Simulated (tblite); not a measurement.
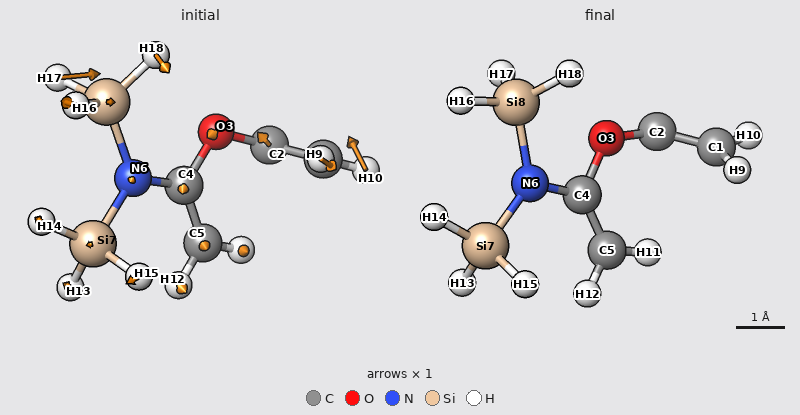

The structure of C4H10NOSi2 (multiplicity 2) before (left) and after (right) a relaxation, at one scale. The orange arrows give the displacements, at their true length.

Style: ball-and-stick. Shown at a tilt.

Level of theory: tblite 0.8.0, GFN2-xTB geometry optimisation, gas phase. 

### Describe what moved and what it gained.

Over 138 geometry steps the energy falls by 79.7 kJ/mol. The largest move after the best rigid fit is that of H17, 1.03 Å. By element the largest moves are H 1.03 Å, C 0.50 Å, O 0.39 Å, Si 0.21 Å, N 0.19 Å. Near-neighbour distances that change, for instance: O3–Si8 2.991 → 2.496 Å, C2–O3 1.392 → 1.318 Å, N6–Si7 1.802 → 1.742 Å, C1–C2 1.358 → 1.306 Å. Among the angles between lasting bonds that change: C1–C2–O3 117.6° → 136.8°, O3–C4–N6 119.5° → 108.7°, C2–O3–C4 114.3° → 125.1°. Among other motions, groups turn about N6–Si8 by about 25°, C2–O3 by about 25°.

The GFN2-xTB geometry optimisation behind this (18 atoms in its input) took 0.99 s (wall time) on one thread of Arm Neoverse V2, with a peak memory of 0.18 GiB. The host was shared with other jobs, which can slow a run.
